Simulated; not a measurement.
# Single-point calculation of Ge₂S₄ (charge −2)

The run: single-point calculation of Ge₂S₄, charge −2, multiplicity 2. Method and program: UKS PBE0/def2-TZVPP.

The geometry comes from this level: PBE-D4/def2-SVPD.

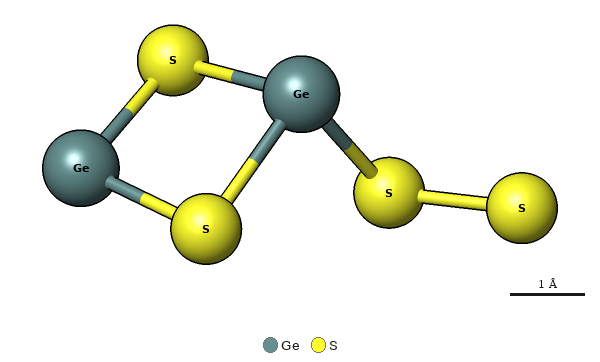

Fig. 1: The structure (ball-and-stick view, seen at a tilt). Sticks mark near contacts.

Input file
```yaml
crystal:
  periodic: [false, false, false]
  atoms:
    - {symbol: Ge, position_ang: [1.720881, 0.536969, 2.028497]}
    - {symbol: Ge, position_ang: [-1.006459, 0.223047, 0.378672]}
    - {symbol: S, position_ang: [-1.544382, -0.324875, -3.006305]}
    - {symbol: S, position_ang: [0.843334, 1.769108, 0.331130]}
    - {symbol: S, position_ang: [0.269322, -1.207806, 1.841891]}
    - {symbol: S, position_ang: [-0.282706, -0.996444, -1.573895]}
basis:
  gaussian: {orbitals: def2-TZVPP, final_grid: {core_spheres: 8, valence_spheres: 7, degree: 23}}
total_charge: -2
magnetization: {spin_polarized: true, initial_magnetization: 1}
hamiltonian: {xc: {name: PBE0}, pseudopotentials: {relativity: none}}
scf: {omitted_lower_state_checks: [starts]}
```

Launched with:
```bash
dft run in.yaml --threads 4 --pin off --events-out ev --progress --plain --max-ram 4787MiB
```

Output
```
Error: a molecule whose nuclei and cores have a total charge of 128 cannot have a net charge of -2 together with 1 unpaired electrons
```

Outcome

```csv
quantity,value
outcome,refused by the program
hardware,"4 threads of Arm Neoverse V1, 23 GiB of memory available, shared host"
```

This input holds a deliberate fault: the charge and multiplicity don't fit the number of electrons. The program refused the input: “a molecule whose nuclei and cores have a total charge of 128 cannot have a net charge of -2 together with 1 unpaired electrons”

Time and hardware: the run behind this (6 atoms in its input) lasted 0.05 s of wall time on 4 threads of Arm Neoverse V1. The machine was shared, so the time is rough. The program was a development build.
